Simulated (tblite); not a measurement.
Geometry relaxation of C$_{3}$H$_{5}$F$_{2}$

- system: C$_{3}$H$_{5}$F$_{2}$, multiplicity 2, SMILES CC[C](F)F
- method: GFN2-xTB geometry optimisation, gas phase (tblite 0.8.0)

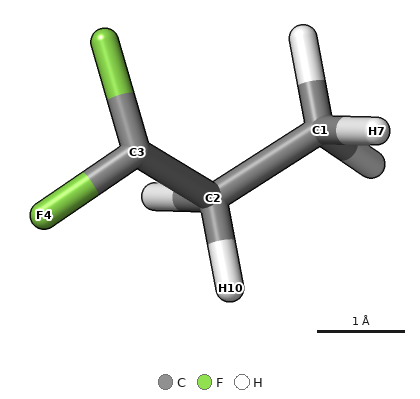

Fig. 1: The structure as given in the input (stick view, seen at a tilt; atoms are numbered from 1 in the order of the input).

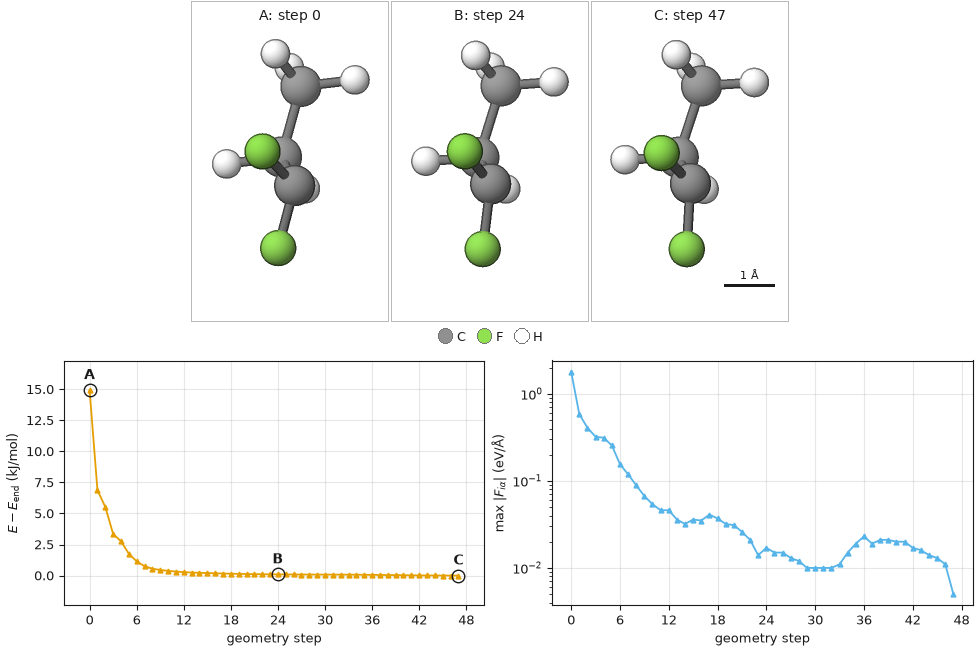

Fig. 2: Frames of the relaxation (ball-and-stick view, seen at an oblique angle) above the curves, on which the letters mark them (steps are counted from 0).

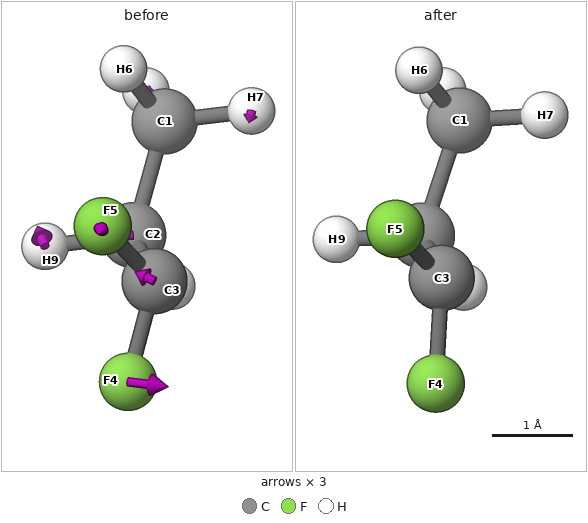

Fig. 3: Before (left) and after (right) the relaxation, at one scale (ball-and-stick view, seen at an oblique angle). The pink arrows give the displacements, magnified 3 times. The energy falls by 14.9 kJ/mol in 47 geometry steps. Largest force component: 1.8 eV/Å at the start, 0.005 eV/Å at the end. The atom that moves furthest after the best rigid fit is F4 (0.19 Å). Largest moves by element: F 0.19 Å, H 0.13 Å, C 0.10 Å. Among the contacts that change: C2–C3 1.523 → 1.483 Å, C1–C2 1.490 → 1.527 Å, C3–F4 1.311 → 1.343 Å, C1–H7 1.113 → 1.087 Å. Among the angles that change: C2–C3–F5 111.4° → 118.3°, C2–C3–F4 112.4° → 118.1°, C3–C2–H9 104.2° → 109.9°. (Atoms are counted from 1 in the order of the input.)

These pictures come from the run below.

Input:
```
{"job": {"kind": "relax", "xc": "GFN2-xTB", "basis": "xTB"}, "charge": 0, "multiplicity": 2}
C     -1.284400     0.159400     0.184400
C     -0.015400    -0.595500    -0.011700
C      1.235900     0.239300     0.225800
F      2.337000    -0.443300     0.022000
F      1.256800     0.748800     1.472900
H     -1.385600     0.580800     1.195700
H     -1.364700     1.004300    -0.536300
H     -2.154600    -0.482500     0.032100
H      0.076600    -1.448000     0.721300
H      0.066400    -1.033900    -0.994500
```

The first line tells a small driver script what to run in tblite; the rest is the geometry in Å.

Launch command:
```bash
OMP_NUM_THREADS=1 python <driver script> task.json out
```

Log:
```
step      E/eV     max force
  0    -499.53450    1.894
  1    -499.61794    0.742
  2    -499.63195    0.504
  3    -499.65449    0.425
  4    -499.66059    0.434
  5    -499.67098    0.350
  6    -499.67739    0.224
  7    -499.68140    0.142
  8    -499.68346    0.113
  9    -499.68455    0.079
 10    -499.68527    0.064
 11    -499.68587    0.056
 12    -499.68633    0.050
 13    -499.68668    0.042
 14    -499.68692    0.038
 15    -499.68711    0.043
 16    -499.68730    0.037
 17    -499.68749    0.044
 18    -499.68767    0.039
 19    -499.68781    0.036
 20    -499.68792    0.032
 21    -499.68803    0.029
 22    -499.68812    0.023
 23    -499.68819    0.016
 24    -499.68823    0.018
 25    -499.68827    0.016
 26    -499.68831    0.016
 27    -499.68835    0.015
 28    -499.68838    0.014
 29    -499.68840    0.012
 30    -499.68842    0.011
 31    -499.68843    0.011
 32    -499.68845    0.011
 33    -499.68846    0.012
 34    -499.68849    0.019
 35    -499.68855    0.029
 36    -499.68863    0.032
 37    -499.68872    0.024
 38    -499.68878    0.022
 39    -499.68883    0.023
 40    -499.68890    0.022
 41    -499.68899    0.025
 42    -499.68907    0.020
 43    -499.68911    0.019
 44    -499.68914    0.015
 45    -499.68917    0.016
 46    -499.68919    0.015
 47    -499.68920    0.008
```

Trajectory as extended XYZ (Å, eV, eV/Å), 21 of the 48 frames kept, from step=0 to step=47:
```
10
Properties=species:S:1:pos:R:3:forces:R:3 step=0 energy=-499.53450
C    -1.2844    0.1594    0.1844   -1.1120   1.0290  -0.0650
C    -0.0154   -0.5955   -0.0117    1.1590  -0.4580   0.5860
C     1.2359    0.2393    0.2258   -1.8030  -0.3450   0.4670
F     2.3370   -0.4433    0.0220    1.2660  -0.3130  -0.2460
F     1.2568    0.7488    1.4729    0.2970   0.3430   0.0070
H    -1.3856    0.5808    1.1957    0.2590  -0.1480  -0.3230
H    -1.3647    1.0043   -0.5363    0.1020  -0.5660   0.4530
H    -2.1546   -0.4825    0.0321    0.1550  -0.0030  -0.0660
H     0.0766   -1.4480    0.7213   -0.2460   0.5160  -0.3930
H     0.0664   -1.0339   -0.9945   -0.0770  -0.0550  -0.4190
10
Properties=species:S:1:pos:R:3:forces:R:3 step=2 energy=-499.63195
C    -1.3024    0.1750    0.1836    0.0470  -0.1360   0.0220
C    -0.0010   -0.6033   -0.0030   -0.2550  -0.0440  -0.0840
C     1.2079    0.2250    0.2400    0.0900  -0.4080   0.2810
F     2.3588   -0.4430    0.0170    0.1100   0.2880  -0.0600
F     1.2645    0.7585    1.4712    0.1770   0.2660  -0.0270
H    -1.3793    0.5787    1.1898    0.1140   0.0360   0.0020
H    -1.3625    0.9940   -0.5279    0.0190  -0.0100   0.0050
H    -2.1520   -0.4831    0.0299   -0.0190  -0.0410  -0.0670
H     0.0693   -1.4382    0.7140   -0.2540  -0.0150  -0.0150
H     0.0647   -1.0340   -1.0028   -0.0280   0.0660  -0.0570
10
Properties=species:S:1:pos:R:3:forces:R:3 step=5 energy=-499.67098
C    -1.3052    0.1677    0.1840    0.0160   0.0500  -0.0110
C    -0.0146   -0.6183   -0.0029    0.1820  -0.0450   0.1410
C     1.2082    0.1798    0.2773   -0.0230   0.2220  -0.1140
F     2.3868   -0.4047    0.0061    0.0290   0.0230  -0.0060
F     1.2926    0.7989    1.4671    0.0000  -0.0230  -0.0410
H    -1.3605    0.5815    1.1888   -0.0100  -0.0470  -0.0280
H    -1.3594    0.9892   -0.5253    0.0050  -0.0030  -0.0220
H    -2.1564   -0.4894    0.0207    0.0160   0.0510   0.0400
H     0.0171   -1.4517    0.7106   -0.2370  -0.2560  -0.0250
H     0.0594   -1.0236   -1.0146    0.0230   0.0280   0.0640
10
Properties=species:S:1:pos:R:3:forces:R:3 step=7 energy=-499.68140
C    -1.3024    0.1659    0.1829    0.0290   0.0510   0.0100
C    -0.0095   -0.6279    0.0061    0.0160   0.0090   0.0830
C     1.2114    0.1785    0.2829   -0.1000   0.0330  -0.0600
F     2.3981   -0.3861    0.0015   -0.0280   0.0210  -0.0120
F     1.3040    0.8142    1.4631   -0.0390  -0.0460  -0.0550
H    -1.3538    0.5800    1.1882   -0.0450  -0.0390  -0.0390
H    -1.3579    0.9887   -0.5272    0.0410  -0.0490   0.0100
H    -2.1582   -0.4889    0.0198    0.0870   0.0820   0.0560
H    -0.0227   -1.4781    0.7085   -0.0390  -0.0530  -0.1120
H     0.0590   -1.0169   -1.0141    0.0770  -0.0080   0.1190
10
Properties=species:S:1:pos:R:3:forces:R:3 step=9 energy=-499.68455
C    -1.2990    0.1675    0.1832    0.0200   0.0060   0.0190
C    -0.0075   -0.6290    0.0117   -0.0620   0.0040  -0.0180
C     1.2087    0.1832    0.2785   -0.0270  -0.0670   0.0310
F     2.3968   -0.3823    0.0003   -0.0410   0.0370  -0.0350
F     1.3028    0.8135    1.4600   -0.0320   0.0140  -0.0140
H    -1.3558    0.5780    1.1871   -0.0220   0.0210   0.0280
H    -1.3553    0.9871   -0.5281    0.0570  -0.0070  -0.0100
H    -2.1544   -0.4845    0.0230    0.0230   0.0170   0.0190
H    -0.0318   -1.4879    0.7029    0.0250   0.0030  -0.0490
H     0.0635   -1.0163   -1.0069    0.0600  -0.0290   0.0290
10
Properties=species:S:1:pos:R:3:forces:R:3 step=12 energy=-499.68633
C    -1.2967    0.1696    0.1855   -0.0140  -0.0020   0.0040
C    -0.0110   -0.6314    0.0137    0.0280  -0.0320  -0.0050
C     1.2034    0.1774    0.2820    0.0040   0.0240   0.0150
F     2.3943   -0.3743   -0.0058   -0.0080   0.0010  -0.0340
F     1.2999    0.8174    1.4572   -0.0290   0.0160   0.0270
H    -1.3577    0.5798    1.1895    0.0100   0.0290   0.0120
H    -1.3469    0.9857   -0.5294    0.0350   0.0200   0.0000
H    -2.1513   -0.4808    0.0261   -0.0410  -0.0050  -0.0040
H    -0.0378   -1.4951    0.6953    0.0130  -0.0330   0.0320
H     0.0719   -1.0189   -1.0024    0.0020  -0.0190  -0.0460
10
Properties=species:S:1:pos:R:3:forces:R:3 step=14 energy=-499.68692
C    -1.2965    0.1700    0.1867    0.0030  -0.0150  -0.0090
C    -0.0113   -0.6347    0.0140    0.0140  -0.0190   0.0120
C     1.2014    0.1757    0.2851   -0.0170   0.0260  -0.0150
F     2.3928   -0.3702   -0.0108    0.0030   0.0090  -0.0070
F     1.2969    0.8206    1.4577   -0.0150  -0.0110   0.0140
H    -1.3575    0.5826    1.1913    0.0200   0.0010  -0.0320
H    -1.3407    0.9863   -0.5298    0.0170  -0.0050   0.0230
H    -2.1528   -0.4795    0.0270   -0.0200   0.0240  -0.0030
H    -0.0398   -1.5003    0.6942    0.0120  -0.0140   0.0200
H     0.0755   -1.0212   -1.0036   -0.0170   0.0030  -0.0040
10
Properties=species:S:1:pos:R:3:forces:R:3 step=16 energy=-499.68730
C    -1.2960    0.1691    0.1868    0.0140  -0.0160  -0.0080
C    -0.0105   -0.6374    0.0145   -0.0210  -0.0010   0.0040
C     1.1996    0.1777    0.2848   -0.0140  -0.0130  -0.0090
F     2.3908   -0.3682   -0.0139   -0.0010   0.0350   0.0130
F     1.2930    0.8203    1.4593    0.0010  -0.0230  -0.0090
H    -1.3564    0.5845    1.1903    0.0240  -0.0130  -0.0250
H    -1.3359    0.9867   -0.5287    0.0090  -0.0150   0.0120
H    -2.1553   -0.4770    0.0275   -0.0030   0.0270  -0.0060
H    -0.0377   -1.5036    0.6955    0.0130   0.0120   0.0010
H     0.0764   -1.0228   -1.0044   -0.0200   0.0070   0.0270
10
Properties=species:S:1:pos:R:3:forces:R:3 step=19 energy=-499.68781
C    -1.2943    0.1667    0.1862   -0.0050   0.0160   0.0040
C    -0.0116   -0.6420    0.0160   -0.0050   0.0030  -0.0060
C     1.1951    0.1781    0.2844    0.0070  -0.0090   0.0020
F     2.3889   -0.3598   -0.0171    0.0080   0.0250   0.0030
F     1.2880    0.8179    1.4604   -0.0020  -0.0130   0.0000
H    -1.3515    0.5855    1.1871    0.0100  -0.0120   0.0320
H    -1.3276    0.9855   -0.5267    0.0020   0.0040  -0.0310
H    -2.1595   -0.4704    0.0270   -0.0010  -0.0020  -0.0090
H    -0.0347   -1.5074    0.6973   -0.0010   0.0070   0.0020
H     0.0750   -1.0246   -1.0029   -0.0130  -0.0200   0.0020
10
Properties=species:S:1:pos:R:3:forces:R:3 step=21 energy=-499.68803
C    -1.2939    0.1668    0.1862   -0.0050   0.0180   0.0030
C    -0.0128   -0.6439    0.0164    0.0140  -0.0010  -0.0020
C     1.1933    0.1765    0.2851    0.0050   0.0180  -0.0060
F     2.3896   -0.3531   -0.0184    0.0170   0.0000  -0.0120
F     1.2865    0.8166    1.4606   -0.0120  -0.0050   0.0180
H    -1.3480    0.5848    1.1878   -0.0040  -0.0060   0.0180
H    -1.3239    0.9849   -0.5280   -0.0020   0.0060  -0.0160
H    -2.1611   -0.4676    0.0260    0.0060  -0.0010  -0.0010
H    -0.0351   -1.5088    0.6980   -0.0110  -0.0020   0.0090
H     0.0732   -1.0267   -1.0020   -0.0080  -0.0260  -0.0110
10
Properties=species:S:1:pos:R:3:forces:R:3 step=24 energy=-499.68823
C    -1.2933    0.1682    0.1863    0.0110  -0.0070  -0.0040
C    -0.0127   -0.6452    0.0161    0.0030   0.0010  -0.0040
C     1.1926    0.1777    0.2841    0.0020  -0.0030   0.0020
F     2.3907   -0.3477   -0.0204    0.0000   0.0050  -0.0090
F     1.2829    0.8131    1.4627   -0.0050  -0.0070   0.0040
H    -1.3458    0.5834    1.1898   -0.0080   0.0030  -0.0160
H    -1.3209    0.9851   -0.5303   -0.0040   0.0030   0.0170
H    -2.1617   -0.4646    0.0251    0.0120   0.0010   0.0040
H    -0.0345   -1.5090    0.6998   -0.0110   0.0120   0.0030
H     0.0706   -1.0316   -1.0017    0.0010  -0.0080   0.0030
10
Properties=species:S:1:pos:R:3:forces:R:3 step=26 energy=-499.68831
C    -1.2922    0.1684    0.1860    0.0030  -0.0050  -0.0040
C    -0.0121   -0.6456    0.0156   -0.0050   0.0010  -0.0020
C     1.1926    0.1784    0.2836    0.0020  -0.0150   0.0040
F     2.3912   -0.3457   -0.0220   -0.0070   0.0130  -0.0020
F     1.2809    0.8110    1.4642    0.0040  -0.0100  -0.0070
H    -1.3459    0.5832    1.1894    0.0000   0.0060  -0.0070
H    -1.3203    0.9855   -0.5298   -0.0010   0.0090   0.0080
H    -2.1609   -0.4636    0.0252    0.0020  -0.0100  -0.0020
H    -0.0350   -1.5079    0.7010   -0.0040   0.0100   0.0040
H     0.0697   -1.0344   -1.0015    0.0070   0.0010   0.0080
10
Properties=species:S:1:pos:R:3:forces:R:3 step=28 energy=-499.68838
C    -1.2914    0.1683    0.1856   -0.0090   0.0040  -0.0020
C    -0.0120   -0.6463    0.0154   -0.0040  -0.0010   0.0050
C     1.1923    0.1775    0.2840   -0.0030  -0.0020  -0.0030
F     2.3919   -0.3422   -0.0240   -0.0020   0.0050  -0.0030
F     1.2799    0.8093    1.4649    0.0070  -0.0090  -0.0020
H    -1.3456    0.5835    1.1886    0.0030   0.0040   0.0030
H    -1.3196    0.9864   -0.5288    0.0000   0.0100  -0.0040
H    -2.1601   -0.4633    0.0250   -0.0040  -0.0120  -0.0060
H    -0.0371   -1.5071    0.7021    0.0010  -0.0020   0.0080
H     0.0694   -1.0366   -1.0010    0.0100   0.0040   0.0040
10
Properties=species:S:1:pos:R:3:forces:R:3 step=31 energy=-499.68843
C    -1.2917    0.1687    0.1850   -0.0020   0.0010   0.0000
C    -0.0124   -0.6469    0.0158    0.0010   0.0010   0.0040
C     1.1918    0.1768    0.2838   -0.0020   0.0090   0.0000
F     2.3923   -0.3389   -0.0263    0.0000  -0.0050  -0.0100
F     1.2799    0.8066    1.4656    0.0060  -0.0010   0.0090
H    -1.3450    0.5840    1.1882   -0.0030  -0.0030  -0.0010
H    -1.3190    0.9880   -0.5285   -0.0020  -0.0060  -0.0040
H    -2.1597   -0.4642    0.0240    0.0000   0.0060  -0.0040
H    -0.0385   -1.5064    0.7041    0.0010  -0.0020   0.0040
H     0.0703   -1.0382   -1.0000    0.0030   0.0000   0.0010
10
Properties=species:S:1:pos:R:3:forces:R:3 step=33 energy=-499.68846
C    -1.2921    0.1691    0.1846    0.0060  -0.0050   0.0000
C    -0.0125   -0.6467    0.0162    0.0020   0.0030   0.0000
C     1.1915    0.1776    0.2833    0.0030  -0.0020   0.0100
F     2.3919   -0.3384   -0.0281   -0.0080   0.0010  -0.0090
F     1.2803    0.8044    1.4668    0.0090   0.0010   0.0060
H    -1.3453    0.5841    1.1880   -0.0060  -0.0040  -0.0020
H    -1.3193    0.9887   -0.5287   -0.0020  -0.0110  -0.0030
H    -2.1596   -0.4645    0.0231   -0.0020   0.0090  -0.0030
H    -0.0383   -1.5057    0.7057    0.0000   0.0060  -0.0020
H     0.0712   -1.0390   -0.9992   -0.0020   0.0000   0.0030
10
Properties=species:S:1:pos:R:3:forces:R:3 step=35 energy=-499.68855
C    -1.2926    0.1694    0.1836    0.0100  -0.0100  -0.0010
C    -0.0126   -0.6464    0.0176    0.0040   0.0050  -0.0040
C     1.1909    0.1793    0.2835    0.0110  -0.0190   0.0190
F     2.3904   -0.3360   -0.0343   -0.0160   0.0140  -0.0020
F     1.2829    0.7992    1.4706    0.0140   0.0000  -0.0040
H    -1.3466    0.5838    1.1871   -0.0110  -0.0010  -0.0010
H    -1.3197    0.9889   -0.5295    0.0050  -0.0080  -0.0040
H    -2.1597   -0.4640    0.0204   -0.0080   0.0030   0.0010
H    -0.0385   -1.5038    0.7095    0.0010   0.0140  -0.0080
H     0.0734   -1.0409   -0.9968   -0.0090   0.0020   0.0050
10
Properties=species:S:1:pos:R:3:forces:R:3 step=38 energy=-499.68878
C    -1.2935    0.1693    0.1805   -0.0060   0.0010  -0.0020
C    -0.0129   -0.6465    0.0224    0.0000   0.0020   0.0020
C     1.1894    0.1799    0.2885    0.0060  -0.0040  -0.0010
F     2.3864   -0.3233   -0.0547    0.0060   0.0100   0.0050
F     1.2939    0.7858    1.4815    0.0100  -0.0070  -0.0020
H    -1.3507    0.5829    1.1841   -0.0210   0.0070  -0.0040
H    -1.3187    0.9883   -0.5331    0.0180   0.0040  -0.0050
H    -2.1611   -0.4619    0.0120   -0.0050  -0.0120   0.0120
H    -0.0433   -1.4988    0.7197    0.0050  -0.0020  -0.0040
H     0.0786   -1.0463   -0.9892   -0.0140   0.0030   0.0000
10
Properties=species:S:1:pos:R:3:forces:R:3 step=40 energy=-499.68890
C    -1.2942    0.1692    0.1789   -0.0090   0.0070   0.0020
C    -0.0131   -0.6470    0.0248   -0.0040  -0.0030   0.0060
C     1.1890    0.1791    0.2911   -0.0040   0.0170  -0.0130
F     2.3855   -0.3151   -0.0640    0.0200  -0.0050  -0.0010
F     1.2997    0.7794    1.4862    0.0020  -0.0070   0.0080
H    -1.3540    0.5831    1.1824   -0.0190   0.0090  -0.0060
H    -1.3159    0.9882   -0.5351    0.0110  -0.0010  -0.0010
H    -2.1623   -0.4615    0.0093    0.0070  -0.0060   0.0070
H    -0.0459   -1.4972    0.7237    0.0060  -0.0140   0.0030
H     0.0793   -1.0488   -0.9857   -0.0100   0.0030  -0.0040
10
Properties=species:S:1:pos:R:3:forces:R:3 step=42 energy=-499.68907
C    -1.2961    0.1695    0.1761    0.0010   0.0050   0.0090
C    -0.0135   -0.6465    0.0292   -0.0020  -0.0040   0.0070
C     1.1887    0.1806    0.2937   -0.0070   0.0130  -0.0080
F     2.3839   -0.3037   -0.0798    0.0110  -0.0060  -0.0030
F     1.3102    0.7655    1.4955   -0.0050  -0.0070   0.0030
H    -1.3627    0.5842    1.1787   -0.0070   0.0150  -0.0010
H    -1.3117    0.9881   -0.5388   -0.0060  -0.0120   0.0020
H    -2.1636   -0.4620    0.0047    0.0170   0.0030  -0.0100
H    -0.0474   -1.4936    0.7318    0.0040  -0.0130   0.0050
H     0.0802   -1.0528   -0.9794   -0.0060   0.0070  -0.0050
10
Properties=species:S:1:pos:R:3:forces:R:3 step=45 energy=-499.68917
C    -1.2969    0.1699    0.1761    0.0060  -0.0020   0.0040
C    -0.0135   -0.6456    0.0310    0.0030   0.0000   0.0000
C     1.1891    0.1826    0.2931    0.0060  -0.0130   0.0060
F     2.3834   -0.3031   -0.0836   -0.0080   0.0060  -0.0010
F     1.3138    0.7599    1.4983   -0.0040   0.0000  -0.0020
H    -1.3678    0.5864    1.1775    0.0030   0.0100   0.0040
H    -1.3119    0.9870   -0.5401   -0.0050  -0.0040  -0.0030
H    -2.1625   -0.4631    0.0027    0.0040  -0.0030  -0.0080
H    -0.0453   -1.4925    0.7345    0.0010   0.0020  -0.0020
H     0.0795   -1.0521   -0.9778   -0.0050   0.0050   0.0020
10
Properties=species:S:1:pos:R:3:forces:R:3 step=47 energy=-499.68920
C    -1.2967    0.1700    0.1764    0.0000   0.0000  -0.0020
C    -0.0135   -0.6460    0.0322    0.0010   0.0020   0.0010
C     1.1890    0.1820    0.2940    0.0040  -0.0050   0.0040
F     2.3832   -0.3004   -0.0869   -0.0050   0.0020  -0.0010
F     1.3151    0.7574    1.4999   -0.0020   0.0000   0.0000
H    -1.3691    0.5881    1.1772    0.0040   0.0000  -0.0020
H    -1.3115    0.9860   -0.5409    0.0000   0.0020  -0.0030
H    -2.1616   -0.4632    0.0008   -0.0010  -0.0040   0.0030
H    -0.0457   -1.4926    0.7359    0.0000   0.0010  -0.0030
H     0.0788   -1.0520   -0.9768   -0.0030   0.0020   0.0030
```

Results in brief:

| quantity | value |
| --- | --- |
| outcome | converged |
| total energy | −499.6892 eV |
| hardware | 1 CPU thread, shared host |
| peak memory | 0.4 GiB |

Run time: the GFN2-xTB geometry optimisation behind this (10 atoms in its input) needed 0.15 s of wall time on one thread of Arm Neoverse V1. The machine was shared with other jobs, which can slow a run.
